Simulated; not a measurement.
# BGeH₅OSi with the probe Ag+: a probe moved round a molecule

A grid of calculations on BGeH₅OSi (SMILES [GeH3][SiH]1BO1) with the probe Ag+, to see where the energy is lowest and how it rises around there.

Program: an electronic-structure code. Level of theory: RHF-MP2, frozen core/def2-SVP. These are calculated values, not measurements.

## 1. The system as given

SMILES `[GeH3][SiH]1BO1`, 9 atoms, charge 0, spin multiplicity 1.

Atoms are counted from 1 here; the program's logs count them from 0.

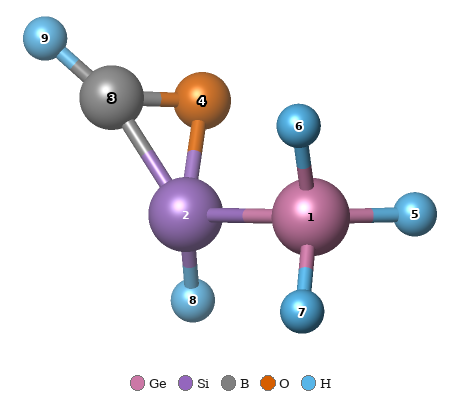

As it starts; germanium pink, silicon purple, boron grey, oxygen orange, hydrogen blue; atoms are numbered from 1 in the order of the file.

Coordinates:

```xyz
9
charge 0, multiplicity 1
Ge   -0.45446    1.59316   -0.01499
Si    0.77973   -0.43054   -0.29682
B     0.37456   -2.07959    0.64365
O    -0.43560   -1.82661   -0.38549
H    -1.44489    1.80504   -1.19139
H    -1.25614    1.52161    1.30970
H     0.50705    2.80894    0.04614
H     1.57971   -0.45241   -1.57263
H     0.43853   -2.98592    1.44474
```

This geometry comes from a loose relaxation at PBE in a small basis, which is not shown.

## 2. Geometry optimisation

File input.yaml:

```yaml
crystal:
  periodic: [false, false, false]
  atoms:
    - { symbol: Ge, position_ang: [-0.45446, 1.593164, -0.014995] }
    - { symbol: Si, position_ang: [0.779734, -0.430537, -0.296817] }
    - { symbol: B, position_ang: [0.374563, -2.079588, 0.643648] }
    - { symbol: O, position_ang: [-0.435601, -1.826605, -0.385488] }
    - { symbol: H, position_ang: [-1.44489, 1.805042, -1.191395] }
    - { symbol: H, position_ang: [-1.256139, 1.521613, 1.309695] }
    - { symbol: H, position_ang: [0.507051, 2.808943, 0.046145] }
    - { symbol: H, position_ang: [1.579711, -0.452413, -1.572634] }
    - { symbol: H, position_ang: [0.438532, -2.985919, 1.44474] }
basis:
  gaussian: { orbitals: def2-SVP }
hamiltonian:
  xc: hf
output:
  forces: true
correlation:
  method: mp2
relax:
  f_tol: 0.003
  max_steps: 120
```

Command:

```
dft run input.yaml --threads 1 --pin off --max-ram 2560MiB --backend cpu --events-out ev --progress --plain --runs-dir out
```

The log of the run (excerpt; [...] marks lines left out):

```text
Warning: RAYON_NUM_THREADS=1 ignored (pool sized by the plan → 1); use --threads N
[...]
Functional definition: HF
[...]
1091 factors; integrals over basis functions are off by at most 4.0e-4 eV
[...]
mean field -67112.05168206 eV, -2466.3224091331 hartree, gradient 1.0e-6 eV, S^2 0.000000; 0 other end points of the search recorded, 0 dependent functions left out
16 core orbitals not correlated: weight in the atoms' cores, before any rotation towards them, 1.000 or more for the frozen orbitals, at most 0.000 for the correlated occupied ones
reference -67112.05168206 eV, -2466.3224091331 hartree; 16, 16 occupied and 71, 71 virtual orbitals, 1091 factors
second order -16.30760042 eV of doubles, -0.00000000 eV of singles
[...]
relax step   1: F+E_penalty+E_count = -67128.35928247 eV  Δ(F+E_penalty+E_count) = +0.000e0 eV  max|allowed force component| = 3.949e-1 eV/Å  Δτ_max = 0.0000 Å  (53 SCF iters, accepted)
[...]
relax step   4: F+E_penalty+E_count = -67128.38864339 eV  Δ(F+E_penalty+E_count) = -9.144e-4 eV  max|allowed force component| = 6.531e-2 eV/Å  Δτ_max = 0.0132 Å  (53 SCF iters, accepted)
[...]
relax step   7: F+E_penalty+E_count = -67128.38941520 eV  Δ(F+E_penalty+E_count) = -1.137e-4 eV  max|allowed force component| = 1.660e-2 eV/Å  Δτ_max = 0.0090 Å  (53 SCF iters, accepted)
[...]
1091 factors; integrals over basis functions are off by at most 4.0e-4 eV
mean field -67112.10294410 eV, -2466.3242929784 hartree, gradient 2.3e-6 eV, S^2 0.000000; 1 other end points of the search recorded, 0 dependent functions left out
16 core orbitals not correlated: weight in the atoms' cores, before any rotation towards them, 1.000 or more for the frozen orbitals, at most 0.000 for the correlated occupied ones
reference -67112.10294410 eV, -2466.3242929784 hartree; 16, 16 occupied and 71, 71 virtual orbitals, 1091 factors
second order -16.28711086 eV of doubles, -0.00000000 eV of singles
[...]
Total energy: -67128.39005496 eV, -2466.9228332626 hartree
Atom 0 at    -0.460704     1.591254    -0.023816 Å, force     0.000538    -0.000276     0.001307 eV/Å
Atom 1 at     0.722495    -0.446586    -0.345473 Å, force    -0.000271     0.001512    -0.002033 eV/Å
Atom 2 at     0.409023    -2.058300     0.662320 Å, force    -0.002338     0.000335    -0.001419 eV/Å
Atom 3 at    -0.448918    -1.851512    -0.340221 Å, force     0.001835    -0.001344     0.001755 eV/Å
Atom 4 at    -1.357459     1.903516    -1.219988 Å, force     0.000294    -0.000412    -0.000298 eV/Å
Atom 5 at    -1.322249     1.477633     1.230607 Å, force    -0.000248     0.000249     0.000226 eV/Å
Atom 6 at     0.529929     2.740181     0.156727 Å, force    -0.000101     0.000126    -0.000006 eV/Å
Atom 7 at     1.495592    -0.469517    -1.609031 Å, force     0.000043    -0.000612     0.000633 eV/Å
Atom 8 at     0.520793    -2.932969     1.471772 Å, force     0.000248     0.000421    -0.000165 eV/Å
Dipole moment:     0.153275     0.180801     0.042024 e Å
Checks for a lower state left out: cluster_reference
```

Wall time 96 s (1 thread of Arm Neoverse V2, shared host); peak memory 0.25 GiB.

The steps of the relaxation:

| step | energy from step 1 (eV) | largest force component (eV/Å) |
| --- | --- | --- |
| 1 | 0.0000 | 0.3949 |
| 2 | -0.0267 | 0.2120 |
| 3 | -0.0284 | 0.1122 |
| 4 | -0.0294 | 0.0653 |
| 5 | -0.0298 | 0.0504 |
| 6 | -0.0300 | 0.0224 |
| 7 | -0.0301 | 0.0166 |
| 8 | -0.0303 | 0.0281 |
| 9 | -0.0304 | 0.0392 |
| 10 | -0.0306 | 0.0405 |
| 11 | -0.0307 | 0.0265 |
| 12 | -0.0307 | 0.0148 |
| 13 | -0.0308 | 0.0073 |
| 14 | -0.0308 | 0.0049 |
| 15 | -0.0308 | 0.0023 |

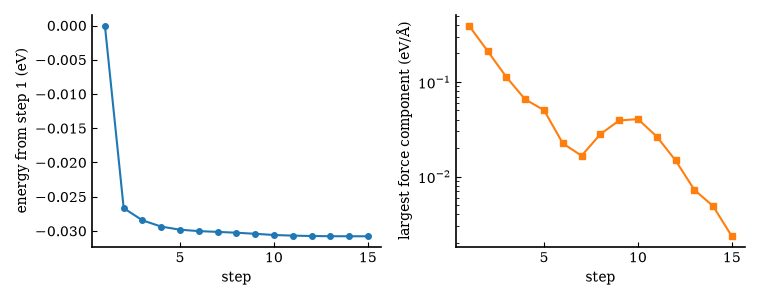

Energy and force, step by step.

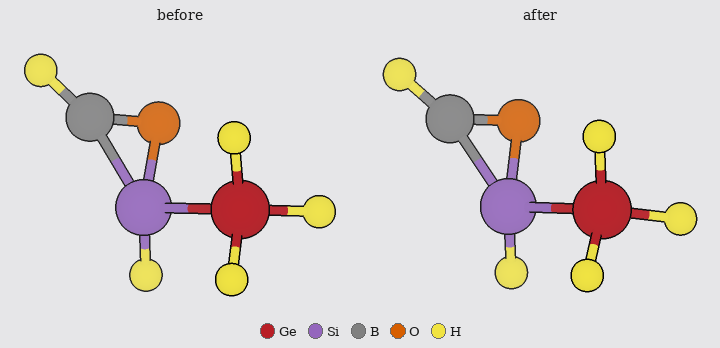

The geometry before (left) and after (right).

Close pairs (by a distance rule), those that changed most:

| bond | before (Å) | after (Å) | change (Å) |
| --- | --- | --- | --- |
| Ge1–H5 | 1.552 | 1.527 | -0.025 |
| Si2–H8 | 1.506 | 1.481 | -0.025 |
| Ge1–H6 | 1.550 | 1.526 | -0.024 |
| Si2–O4 | 1.853 | 1.829 | -0.024 |
| Ge1–H7 | 1.551 | 1.528 | -0.024 |
| Si2–B3 | 1.941 | 1.927 | -0.015 |
| B3–H9 | 1.211 | 1.197 | -0.014 |
| Ge1–Si2 | 2.387 | 2.378 | -0.009 |

## 3. Reference: Ag+ by itself, as typed

File input.yaml:

```yaml
crystal:
  periodic: [false, false, false]
  atoms:
    - { symbol: Ag, position_ang: [0.0, 0.0, 0.0] }
total_charge: 1
basis:
  gaussian: { orbitals: def2-SVP }
hamiltonian:
  xc: hf
correlation:
  method: mp2
```

Command:

```
dft run input.yaml --threads 1 --pin off --max-ram 2560MiB --backend cpu --events-out ev --progress --plain --runs-dir out
```

The log of the run:

```text
Warning: RAYON_NUM_THREADS=1 ignored (pool sized by the plan → 1); use --threads N
Engine: dft, aarch64-unknown-linux-gnu
[... 1 set-up line as earlier in the session ...]
  exchange = exact_x
  correlation = 0
225 factors; integrals over basis functions are off by at most 2.4e-4 eV
mean field evaluation 1: about -3964.7073 eV, gradient 4.3e1 eV
mean field evaluation 2: about -3964.7119 eV, gradient 4.3e1 eV
mean field evaluation 4: about -3968.7878 eV, gradient 3.2e-1 eV
mean field evaluation 8: about -3968.7925 eV, gradient 2.4e-6 eV
mean field -3968.79248033 eV, -145.8504335079 hartree, gradient 2.0e-6 eV, S^2 0.000000; 0 other end points of the search recorded, 0 dependent functions left out
reference -3968.79248033 eV, -145.8504335079 hartree; 9, 9 occupied and 22, 22 virtual orbitals, 225 factors
second order -7.85467964 eV of doubles, -0.00000000 eV of singles
Total energy: -3976.64715997 eV, -146.1390876606 hartree
```

Wall time 0.11 s (1 thread of Arm Neoverse V2, shared host); peak memory 0.059 GiB.

## 4. Plan of the scan

The probe is moved over the molecule's main plane (x and y are the axes of that plane, centred on the molecule).

- x of the probe's Ag atom: 13 values from −6.42 to 6.42 Å
- y of the probe's Ag atom: 9 values from −4.28 to 4.28 Å

Nothing else is relaxed (molecule and probe rigid). Energies count from molecule and probe far apart, each relaxed in its own basis (no counterpoise correction). Points are written as (first, second).

The probe Ag+ moves over a plane: the molecule's main plane. The molecule is turned into the frame of its main axes, as the inputs below show.

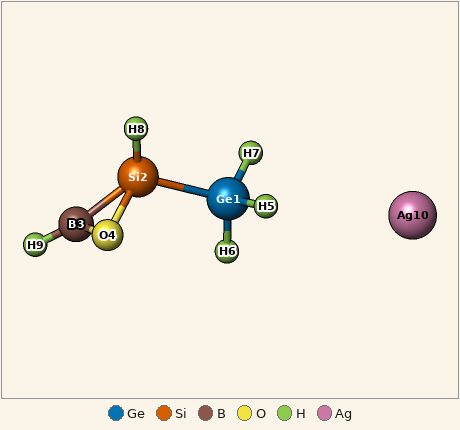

The geometry at (6.42 Å, −2.14 Å).

Below, 2 of the grid's runs; all are launched alike.

## 5. The run at (6.42 Å, −2.14 Å)

File input.yaml:

```yaml
crystal:
  periodic: [false, false, false]
  atoms:
    - { symbol: Ge, position_ang: [2.321341, -0.177427, -0.23763] }
    - { symbol: Si, position_ang: [0.188802, 0.582759, 0.490796] }
    - { symbol: B, position_ang: [-1.451263, 0.324558, -0.486474] }
    - { symbol: O, position_ang: [-1.05888, -0.72989, 0.233308] }
    - { symbol: H, position_ang: [2.83891, -1.305281, 0.652636] }
    - { symbol: H, position_ang: [2.209045, -0.684704, -1.672485] }
    - { symbol: H, position_ang: [3.322292, 0.975972, -0.195783] }
    - { symbol: H, position_ang: [0.177546, 0.984158, 1.916817] }
    - { symbol: H, position_ang: [-2.397462, 0.522728, -1.192297] }
    - { symbol: Ag, position_ang: [6.42, -2.14, 0.0] }
total_charge: 1
basis:
  gaussian: { orbitals: def2-SVP }
hamiltonian:
  xc: hf
output:
  forces: true
correlation:
  method: mp2
```

Command:

```
dft run input.yaml --threads 1 --pin off --max-ram 2560MiB --backend cpu --events-out ev --progress --plain --runs-dir out
```

The log of the run (excerpt; [...] marks lines left out):

```text
Warning: RAYON_NUM_THREADS=1 ignored (pool sized by the plan → 1); use --threads N
[...]
[... 1 set-up line as earlier in the session ...]
[...]
1336 factors; integrals over basis functions are off by at most 1.4e-3 eV
[...]
mean field -71080.96595533 eV, -2612.1773184490 hartree, gradient 1.1e-6 eV, S^2 0.000000; 0 other end points of the search recorded, 0 dependent functions left out
16 core orbitals not correlated, not the lowest: weight in the atoms' cores, before any rotation towards them, 1.000 or more for the frozen orbitals, at most 0.000 for the correlated occupied ones
reference -71080.96595533 eV, -2612.1773184490 hartree; 25, 25 occupied and 93, 93 virtual orbitals, 1336 factors
second order -24.19998306 eV of doubles, -0.00000000 eV of singles
[...]
Total energy: -71105.16593838 eV, -2613.0666514230 hartree
Atom 0 at     2.321341    -0.177427    -0.237630 Å, force    -0.376560     0.223961    -0.119490 eV/Å
Atom 1 at     0.188802     0.582759     0.490796 Å, force    -0.233226     0.043536     0.169663 eV/Å
Atom 2 at    -1.451263     0.324558    -0.486474 Å, force    -0.144280    -0.159575    -0.174810 eV/Å
Atom 3 at    -1.058880    -0.729890     0.233308 Å, force     0.191564     0.134822     0.053473 eV/Å
Atom 4 at     2.838910    -1.305281     0.652636 Å, force     0.261253    -0.188651     0.061792 eV/Å
Atom 5 at     2.209045    -0.684704    -1.672485 Å, force     0.121196    -0.067356     0.006548 eV/Å
Atom 6 at     3.322292     0.975972    -0.195783 Å, force     0.138361    -0.041706     0.007220 eV/Å
Atom 7 at     0.177546     0.984158     1.916817 Å, force     0.120368    -0.058140    -0.047230 eV/Å
Atom 8 at    -2.397462     0.522728    -1.192297 Å, force     0.075796     0.064181     0.029629 eV/Å
Atom 9 at     6.420000    -2.140000     0.000000 Å, force    -0.154471     0.048929     0.013206 eV/Å
Dipole moment:     2.793949    -0.873561    -0.003976 e Å
```

It took 11 s on 1 thread of Arm Neoverse V2, shared host; peak memory 0.39 GiB.

On the map this point reads −12 kJ/mol.

## 6. Grid point (−1.07 Å, 3.21 Å)

Edit input.yaml of step 5 so:

```diff
@@ -12,3 +12,3 @@
     - { symbol: H, position_ang: [-2.397462, 0.522728, -1.192297] }
-    - { symbol: Ag, position_ang: [6.42, -2.14, 0.0] }
+    - { symbol: Ag, position_ang: [-1.07, 3.21, 0.0] }
 total_charge: 1
```

Command:

```
dft run input.yaml --threads 1 --pin off --max-ram 2560MiB --backend cpu --events-out ev --progress --plain --runs-dir out
```

The log of the run (excerpt; [...] marks lines left out):

```text
Warning: RAYON_NUM_THREADS=1 ignored (pool sized by the plan → 1); use --threads N
[...]
[... 1 set-up line as earlier in the session ...]
[...]
1336 factors; integrals over basis functions are off by at most 1.4e-3 eV
[...]
mean field -71081.53435354 eV, -2612.1982066981 hartree, gradient 1.9e-6 eV, S^2 0.000000; 0 other end points of the search recorded, 0 dependent functions left out
16 core orbitals not correlated, not the lowest: weight in the atoms' cores, before any rotation towards them, 1.000 or more for the frozen orbitals, at most 0.000 for the correlated occupied ones
reference -71081.53435354 eV, -2612.1982066981 hartree; 25, 25 occupied and 93, 93 virtual orbitals, 1336 factors
second order -24.82782941 eV of doubles, -0.00000000 eV of singles
[...]
Total energy: -71106.36218295 eV, -2613.1106126000 hartree
Atom 0 at     2.321341    -0.177427    -0.237630 Å, force     0.633822    -0.134126    -0.420472 eV/Å
Atom 1 at     0.188802     0.582759     0.490796 Å, force     1.425011     0.016073     1.317238 eV/Å
Atom 2 at    -1.451263     0.324558    -0.486474 Å, force    -1.969680    -0.840304    -0.292874 eV/Å
Atom 3 at    -1.058880    -0.729890     0.233308 Å, force     0.292322     1.685574    -0.657037 eV/Å
Atom 4 at     2.838910    -1.305281     0.652636 Å, force    -0.277088     0.112114     0.081453 eV/Å
Atom 5 at     2.209045    -0.684704    -1.672485 Å, force    -0.137765     0.071085     0.061975 eV/Å
Atom 6 at     3.322292     0.975972    -0.195783 Å, force    -0.186110     0.055431     0.049632 eV/Å
Atom 7 at     0.177546     0.984158     1.916817 Å, force    -0.181732     0.018574    -0.006169 eV/Å
Atom 8 at    -2.397462     0.522728    -1.192297 Å, force     0.171580     0.041261    -0.029994 eV/Å
Atom 9 at    -1.070000     3.210000     0.000000 Å, force     0.229638    -1.025680    -0.103751 eV/Å
Dipole moment:    -0.630136     1.068050    -0.030163 e Å
```

Run time: 12 s. Hardware: 1 thread of Arm Neoverse V2, shared host; peak memory 0.39 GiB.

That is −128 kJ/mol from the zero.

## 7. All points together

91 points were computed, and 26 have no value (skipped by design, atoms too close, or no result). Energies in kJ/mol, from molecule and probe far apart, each relaxed in its own basis (no counterpoise correction):

```tsv
y of the probe's Ag atom (Å) ↓, x of the probe's Ag atom (Å) →	−6.42	−5.35	−4.28	−3.21	−2.14	−1.07	0.00	1.07	2.14	3.21	4.28	5.35	6.42
4.28	−3	−4	−7	−14	−27	−41	−40	−24	−12	−10	−8	−4	−1
3.21	−4	−7	−15	−36	−82	−128	−117	−75	−55	−56	−43	−20	−6
2.14	−7	−13	−34	−76	−100	−25	–	–	−27	–	−56	−53	−14
1.07	−9	−21	−62	0	–	–	–	–	–	–	–	−79	−21
0.00	−11	−26	−73	58	–	–	–	–	–	–	–	−77	−21
−1.07	−12	−25	−62	−90	–	–	–	–	–	–	25	−63	−17
−2.14	−11	−21	−46	−109	−20	–	26	−67	–	–	−95	−45	−12
−3.21	−10	−17	−31	−62	−108	−126	−98	−74	−86	−88	−58	−23	−8
−4.28	−9	−13	−20	−31	−44	−48	−40	−32	−32	−29	−19	−10	−5
```

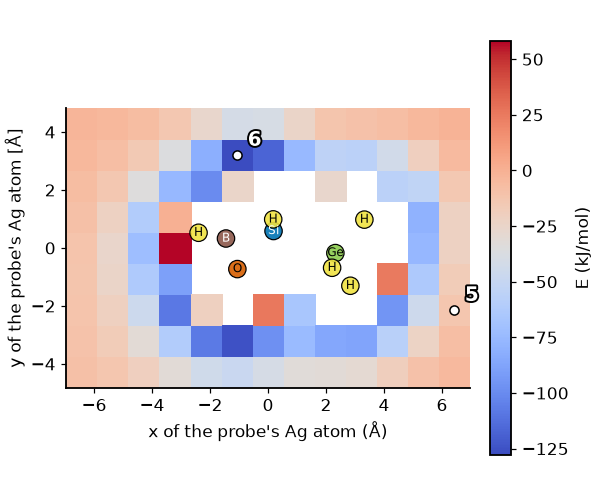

The map; numbers mark the steps of this session that print a point's run. In the figure: one coloured cell a grid point, labelled circles for the molecule's atoms, projected on the plane, blanks where no value was computed.

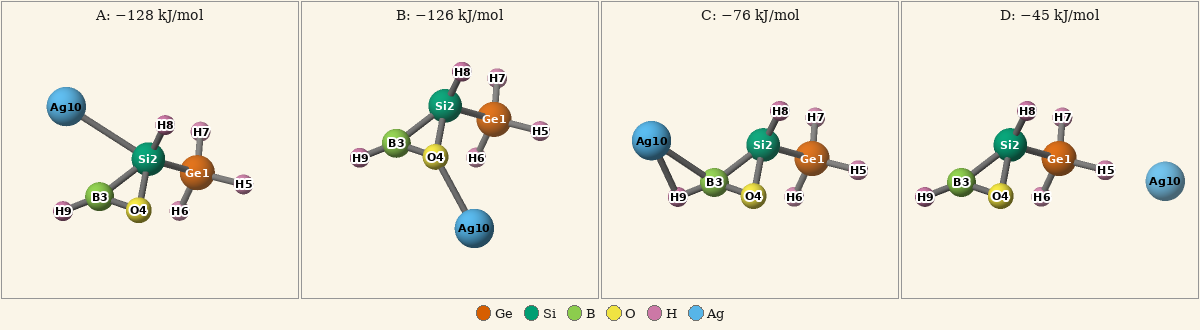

Structures on the grid, at one scale: A at (−1.07 Å, 3.21 Å); B at (−1.07 Å, −3.21 Å); C at (−3.21 Å, 2.14 Å); D at (5.35 Å, −2.14 Å).

The largest force on an atom (eV/Å) at each point:

| y of the probe's Ag atom (Å) ↓, x of the probe's Ag atom (Å) → | −6.42 | −5.35 | −4.28 | −3.21 | −2.14 | −1.07 | 0.00 | 1.07 | 2.14 | 3.21 | 4.28 | 5.35 | 6.42 |
| --- | --- | --- | --- | --- | --- | --- | --- | --- | --- | --- | --- | --- | --- |
| 4.28 | 0.2 | 0.2 | 0.3 | 0.4 | 0.7 | 1.2 | 1.4 | 1.2 | 0.7 | 0.7 | 0.7 | 0.5 | 0.4 |
| 3.21 | 0.3 | 0.4 | 0.4 | 0.5 | 1.3 | 2.2 | 2.5 | 2.0 | 1.1 | 1.5 | 1.3 | 0.9 | 0.6 |
| 2.14 | 0.4 | 0.6 | 0.9 | 1.0 | 2.3 | 8.2 | – | – | 4.5 | – | 2.5 | 1.4 | 0.7 |
| 1.07 | 0.5 | 0.8 | 1.6 | 5.1 | – | – | – | – | – | – | – | 1.6 | 0.8 |
| 0.00 | 0.5 | 0.7 | 1.4 | 8.3 | – | – | – | – | – | – | – | 1.2 | 0.6 |
| −1.07 | 0.4 | 0.6 | 1.1 | 2.4 | – | – | – | – | – | – | 6.8 | 0.7 | 0.5 |
| −2.14 | 0.4 | 0.6 | 1.2 | 2.4 | 8.1 | – | 9.0 | 3.3 | – | – | 2.0 | 0.8 | 0.5 |
| −3.21 | 0.4 | 0.5 | 0.9 | 1.6 | 2.4 | 2.5 | 2.2 | 1.0 | 1.5 | 1.6 | 1.1 | 0.6 | 0.4 |
| −4.28 | 0.3 | 0.4 | 0.6 | 0.9 | 1.1 | 1.2 | 1.0 | 0.6 | 0.7 | 0.8 | 0.6 | 0.5 | 0.3 |

## 8. Summary of results

| quantity | value |
| --- | --- |
| lowest point | (−1.07 Å, 3.21 Å) [nearest 1 Si and 1 B at 2.95 Å], −128 kJ/mol |
| highest computed point (blank points may lie higher) | (−3.21 Å, 0.00 Å), 186 kJ/mol above the lowest |
| largest force on an atom (eV/Å) | 0.2 at (−6.42 Å, 4.28 Å) to 9.0 at (0.00 Å, −2.14 Å); 2.2 at the lowest point |
| time for the whole task | 21 min on 1 thread, shared host |

In words: The lowest computed point is at (−1.07 Å, 3.21 Å) [nearest 1 Si and 1 B at 2.95 Å], −128 kJ/mol from molecule and probe far apart, each relaxed in its own basis (no counterpoise correction). The grid is coarse, so the lowest point of the scanned range may lie between grid points; coordinates that were held can hide deeper minima. The highest computed point, (−3.21 Å, 0.00 Å) [nearest 1 H at 1.53 Å], lies 186 kJ/mol above the lowest. Between some neighbouring points the energy changes steeply, from close contacts of the rigid frames or a change of state; the map doesn't tell which. No counterpoise correction was made, so wells between separate parts tend to come out somewhat too deep.
